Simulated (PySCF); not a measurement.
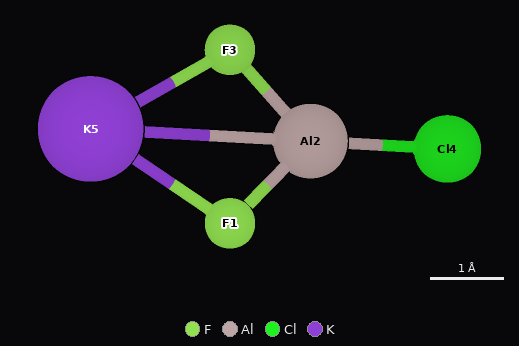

Figure 1. The starting structure (ball-and-stick view, seen at a tilt; atoms are numbered from 1 in the order of the input). Sticks mark near contacts. Bond lengths as drawn: Al–Cl 1.98 Å, Al–F 1.68 Å, Al–K 3.17 Å and F–K 2.35 Å.

# Geometry relaxation, with input and output: AlKClF₂ (charge +1)

System: AlKClF₂, charge +1.
Method: PBE0-D3(BJ)/def2-SVP geometry optimisation, gas phase (PySCF 2.14.0).

Input:
```
{"job": {"xc": "PBE0", "basis": "def2-SVP", "d3": "d3bj", "grid": 1, "kind": "geom"}, "charge": 1, "multiplicity": 1}
F     -0.166939    -2.002535     0.239657
Al     0.199950    -0.390906    -0.067913
F     -1.330859    -0.086144    -0.693258
Cl     1.816318     0.720468     0.200411
K     -2.383884    -2.176982    -0.512755
```

The first line tells a small driver script what to run in PySCF; the rest is the geometry in Å.

Hardware: 1 CPU thread, shared host.

Command:
```bash
OMP_NUM_THREADS=1 python <driver script> task.json out
```

What the program printed:
```
step   0  E = -1501.21244037  max force = 0.026081
step   1  E = -1501.22301276  max force = 0.005514
step   2  E = -1501.22396450  max force = 0.002881
step   3  E = -1501.22409456  max force = 0.000911
step   4  E = -1501.22417567  max force = 0.000135
step   5  E = -1501.22418566  max force = 0.000104
optimisation converged
```

Trajectory as extended XYZ (Å, eV, eV/Å), 6 frames, from step=0 to step=5:
```
5
Properties=species:S:1:pos:R:3:forces:R:3 step=0 energy=-40850.07121
F    -0.1669   -2.0025    0.2397    1.1294  -0.0811   0.4197
Al    0.1999   -0.3909   -0.0679   -1.1093  -0.7449  -0.1796
F    -1.3309   -0.0861   -0.6933    0.3981   1.1262  -0.1790
Cl    1.8163    0.7205    0.2004    0.9229   0.6155   0.1693
K    -2.3839   -2.1770   -0.5128   -1.3411  -0.9157  -0.2304
5
Properties=species:S:1:pos:R:3:forces:R:3 step=1 energy=-40850.35890
F    -0.0584   -2.0221    0.2832   -0.0534   0.0038  -0.0141
Al    0.1755   -0.4075   -0.0703    0.2824   0.2027   0.0437
F    -1.2974    0.0374   -0.7195   -0.0108  -0.0410   0.0050
Cl    1.8361    0.7182    0.2165    0.0654   0.0281   0.0183
K    -2.5211   -2.2619   -0.5437   -0.2835  -0.1935  -0.0529
5
Properties=species:S:1:pos:R:3:forces:R:3 step=2 energy=-40850.38480
F    -0.0911   -2.0007    0.2725    0.1049   0.0045   0.0410
Al    0.2102   -0.3876   -0.0621   -0.1481  -0.0866  -0.0348
F    -1.2735    0.0308   -0.7164    0.0608   0.0923   0.0066
Cl    1.8824    0.7163    0.2377    0.0575   0.0295   0.0096
K    -2.5911   -2.2936   -0.5648   -0.0752  -0.0398  -0.0224
5
Properties=species:S:1:pos:R:3:forces:R:3 step=3 energy=-40850.38834
F    -0.0893   -2.0037    0.2753    0.0469  -0.0154   0.0164
Al    0.2112   -0.3927   -0.0618   -0.0299  -0.0114   0.0020
F    -1.2672    0.0477   -0.7088    0.0199   0.0462  -0.0055
Cl    1.8951    0.6999    0.2359    0.0047   0.0000  -0.0008
K    -2.6128   -2.2861   -0.5737   -0.0416  -0.0194  -0.0121
5
Properties=species:S:1:pos:R:3:forces:R:3 step=4 energy=-40850.39055
F    -0.0890   -2.0113    0.2692   -0.0009   0.0029  -0.0001
Al    0.2135   -0.3982   -0.0535    0.0054   0.0054  -0.0045
F    -1.2558    0.0669   -0.7030    0.0043  -0.0058   0.0069
Cl    1.9048    0.6824    0.2509   -0.0050  -0.0041   0.0017
K    -2.6370   -2.2749   -0.5962   -0.0038   0.0016  -0.0041
5
Properties=species:S:1:pos:R:3:forces:R:3 step=5 energy=-40850.39082
F    -0.0891   -2.0127    0.2665   -0.0029  -0.0038  -0.0003
Al    0.2148   -0.3994   -0.0522    0.0053   0.0027  -0.0001
F    -1.2543    0.0684   -0.6997   -0.0033  -0.0023   0.0006
Cl    1.9067    0.6789    0.2557   -0.0011  -0.0003   0.0011
K    -2.6415   -2.2704   -0.6029    0.0019   0.0037  -0.0013
```

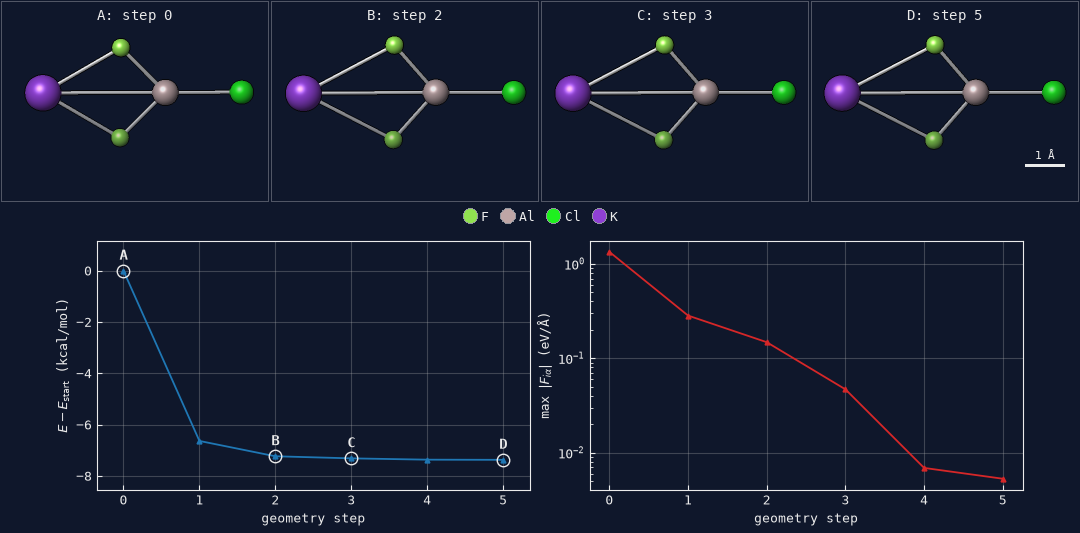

Figure 2. Frames of the relaxation (ball-and-stick view, seen at a tilt) above the curves, on which the letters mark them (steps are counted from 0).

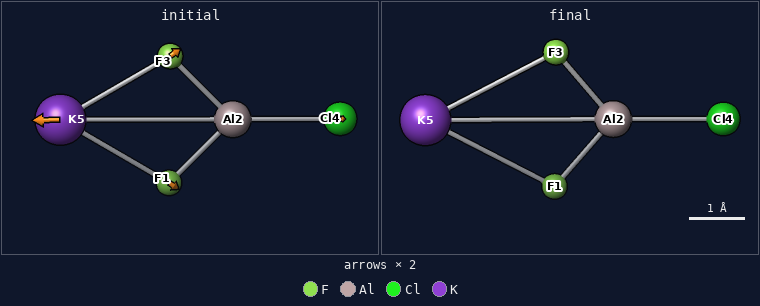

Figure 3. Before (left) and after (right) the relaxation, at one scale (ball-and-stick view, seen at a tilt). The orange arrows give the displacements, magnified 2 times. After 5 geometry steps the energy has fallen by 7.37 kcal/mol. The largest force component goes from 1.3 to 0.0053 eV/Å. The atom that moves furthest after the best rigid fit is K5 (0.28 Å). Largest moves by element: K 0.28 Å, F 0.13 Å, Cl 0.06 Å, Al 0.01 Å. Among the contacts that change: F3–K5 2.348 → 2.721 Å, F1–K5 2.348 → 2.709 Å, Al2–K5 3.172 → 3.459 Å, Al2–Cl4 1.980 → 2.030 Å. Among the angles that change: F1–Al2–F3 92.5° → 100.6°, F1–K5–F3 62.3° → 56.6°, F1–Al2–Cl4 133.7° → 129.4°. (Atoms are counted from 1 in the order of the input.)

Summary:

- outcome: converged
- total energy: −1501.224186 hartree
- point group: C2v
- wall time: 26 s
- peak memory: 0.37 GiB

Hardware: one thread of Arm Neoverse N1. The machine was shared with other jobs.
